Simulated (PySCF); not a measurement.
## NMR shielding calculation of C$_{5}$H$_{10}$O

- system: C$_{5}$H$_{10}$O (2-methyltetrahydrofuran)
- method: GIAO PBE0/pcSseg-1 NMR shielding, non-relativistic, gas phase (PySCF 2.14.0)

The geometry comes from this level: GFN2-xTB, MD frame at 250 fs, 600 K. It belongs to a series of runs on one base structure; here: MD frame at 250 fs, 600 K. Figures and captions count atoms from 1; the log counts them from 0 in places.

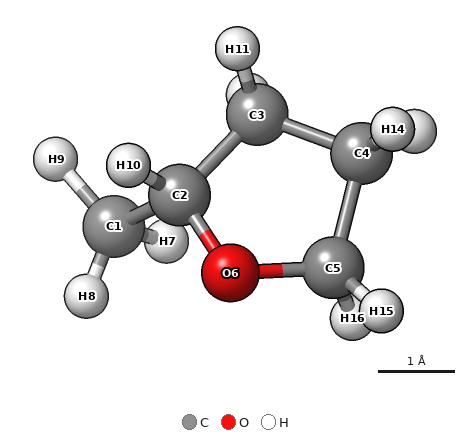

Figure 1. The input geometry (ball-and-stick view, seen at a tilt; atoms are numbered from 1 in the order of the input). Bond lengths as drawn: C–C 1.51 to 1.58 Å, C–H 0.99 to 1.24 Å and C–O 1.38 to 1.41 Å.

The input
```
{"job": {"kind": "nmr", "xc": "PBE0", "basis": "pcSseg-1", "pop": false}, "charge": 0, "multiplicity": 1}
C     -2.455500     0.063900    -0.005800
C     -1.191900     0.308800     0.787600
C      0.059700     0.340700    -0.103000
C      1.061800    -0.670500     0.469800
C      0.081200    -1.457300     1.428800
O     -0.963300    -0.591600     1.805700
H     -2.230400    -0.800100    -0.670300
H     -3.196100    -0.380900     0.487500
H     -2.764600     1.005500    -0.756300
H     -1.332100     1.266000     1.263500
H      0.435800     1.331600    -0.039900
H     -0.214700     0.205800    -1.120900
H      1.571200    -1.126100    -0.300500
H      1.835600    -0.314200     1.130000
H      0.528100    -1.974200     2.296300
H     -0.308200    -2.430700     0.963000
```

The first line tells a small driver script what to run in PySCF; the rest is the geometry in Å.

Command:
```bash
OMP_NUM_THREADS=1 python <driver script> task.json out
```

Output
```
coarse grid: 12720 points
cycle   1  E = -271.2476546432  dE =  7.700e-01  |g| = 5.673e-01  |ddm| = 3.413e+00
cycle   2  E = -271.2038076211  dE =  4.385e-02  |g| = 7.604e-01  |ddm| = 1.150e+00
cycle   3  E = -271.3133833566  dE = -1.096e-01  |g| = 8.917e-02  |ddm| = 7.351e-01
cycle   4  E = -271.3146996647  dE = -1.316e-03  |g| = 3.206e-02  |ddm| = 7.901e-02
cycle   5  E = -271.3149313501  dE = -2.317e-04  |g| = 5.285e-03  |ddm| = 2.893e-02
cycle   6  E = -271.3149368577  dE = -5.508e-06  |g| = 1.107e-03  |ddm| = 5.139e-03
final grid: 120968 points
cycle   7  E = -271.3635009409  dE = -2.987e-05  |g| = 1.152e-02  |ddm| = 2.582e-02
cycle   8  E = -271.3634760256  dE =  2.492e-05  |g| = 1.640e-02  |ddm| = 1.876e-02
cycle   9  E = -271.3635275830  dE = -5.156e-05  |g| = 1.154e-03  |ddm| = 1.115e-02
cycle  10  E = -271.3635278600  dE = -2.771e-07  |g| = 1.926e-04  |ddm| = 1.234e-03
cycle  11  E = -271.3635278678  dE = -7.742e-09  |g| = 3.459e-05  |ddm| = 2.037e-04
cycle  12  E = -271.3635278680  dE = -1.978e-10  |g| = 1.534e-05  |ddm| = 4.080e-05
```

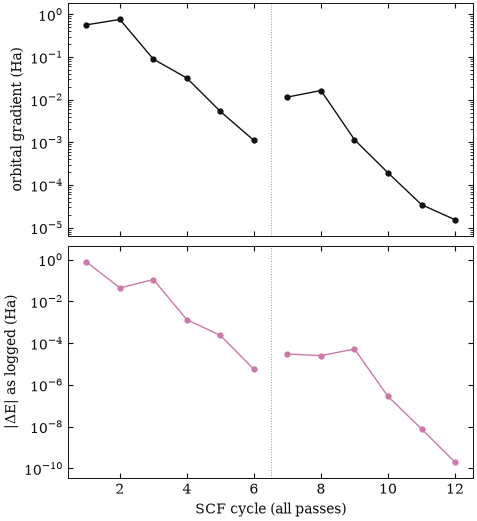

Figure 2. Convergence of the self-consistent field: orbital gradient and size of the energy change against the SCF cycle. The dotted line marks the change from a coarse to the final integration grid. The first 6 cycles use a coarse grid, the final grid takes over at cycle 7, and the field converges after 12 cycles in all.

```
converged SCF energy = -271.3635278680

GIAO shielding tensors (ppm)
atom      isotropic    diamagn.    paramagn.     s11        s22        s33       span
  0 C      156.531     250.243     -93.712    132.455    153.627    183.512     51.056
  1 C      115.793     244.226    -128.433     73.326    107.038    167.015     93.689
  2 C      154.924     248.396     -93.471    118.362    160.794    185.617     67.254
  3 C      164.186     246.731     -82.545    133.956    172.695    185.908     51.952
  4 C      114.482     242.431    -127.949     64.733    104.225    174.487    109.754
  5 O      275.286     396.048    -120.762    198.945    261.337    365.576    166.631
  6 H       30.012      31.248      -1.236     26.198     29.731     34.106      7.909
  7 H       32.185      31.415       0.770     28.437     29.623     38.495     10.058
  8 H       27.615      25.765       1.850     23.743     25.154     33.948     10.205
  9 H       27.588      31.003      -3.414     23.900     26.078     32.787      8.887
 10 H       30.000      32.247      -2.247     25.469     28.186     36.344     10.875
 11 H       31.117      33.020      -1.903     25.850     30.713     36.787     10.937
 12 H       31.152      31.681      -0.528     26.295     28.483     38.679     12.384
 13 H       30.106      30.365      -0.259     24.835     27.581     37.903     13.068
 14 H       27.273      27.633      -0.360     23.333     25.384     33.101      9.769
 15 H       26.833      28.512      -1.679     22.577     24.991     32.930     10.353
```

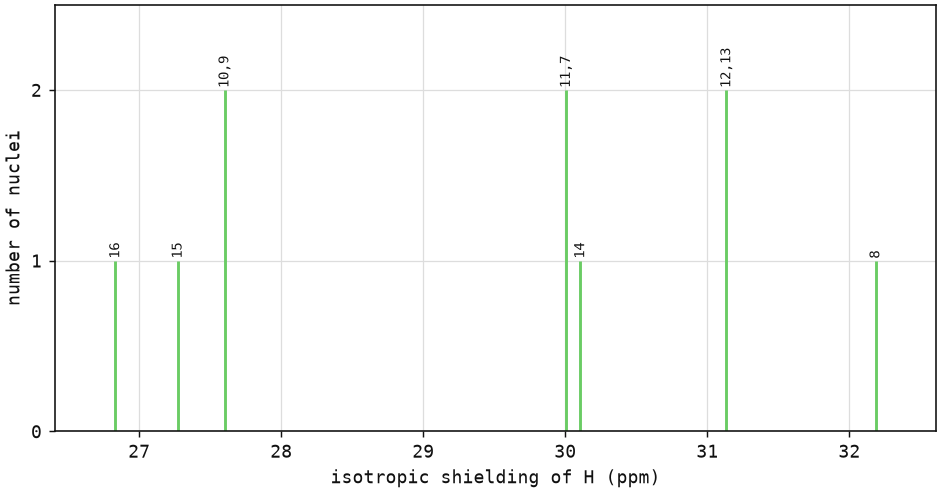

Figure 3. Isotropic shieldings of the hydrogen nuclei in this fixed geometry, labelled by atom number; shielding grows to the right, so chemical shift grows to the left. The least shielded is H16 (26.8 ppm), the most shielded H8 (32.2 ppm).

Results in brief

- outcome: converged
- total energy: −271.363528 hartree
- HOMO: −7.01 eV
- LUMO: 1.29 eV
- dipole moment: 1.62 D
- isotropic shielding, C: 114.5 to 164.2 ppm
- isotropic shielding, O: 275.3 ppm
- isotropic shielding, H: 26.8 to 32.2 ppm
- hardware: 1 CPU thread, shared host
- wall time: 41 s
- peak memory: 0.72 GiB

Hardware: one thread of Intel Xeon at 2.5 GHz. The machine was shared with other jobs.
